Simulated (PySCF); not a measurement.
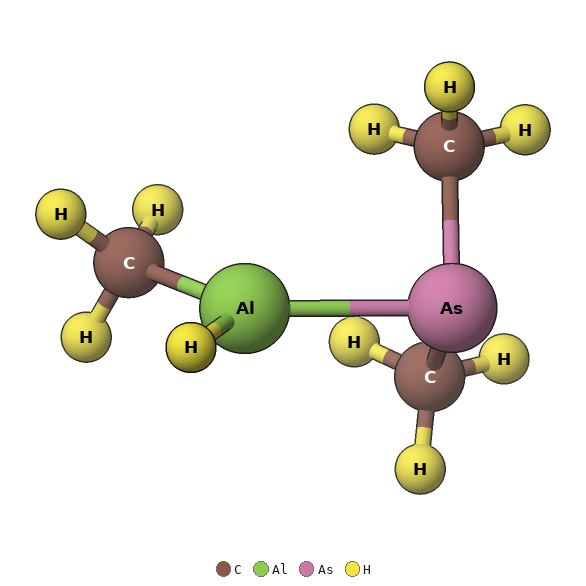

The computed structure is the end point of a GFN2-xTB optimisation. No frequency run is at hand to confirm it as a minimum. Level of theory: CAM-B3LYP/def2-SVPD, gas phase (PySCF 2.14.0). Excitations: vertical, linear response.

> Estimate the HOMO energy (Kohn–Sham orbital).

−7.52 eV.

> What is the LUMO energy (Kohn–Sham orbital)?

−0.53 eV.

> Give the brightest of the 8 lowest singlets at this level.

5.48 eV.

> Give the mean static polarisability at this level.

100.3 bohr³.

The geometry is semi-empirical. Around Al, As such bond lengths and angles can be off by a tenth of an ångström or more and by several degrees, and values that hang on the shape move with them.

Run time: the TDDFT CAM-B3LYP/def2-SVPD run behind this (15 atoms in its input) took 68 s (wall time) on one thread of Arm Neoverse N1, with a peak memory of 0.93 GiB. The host was shared, so the time is rough.
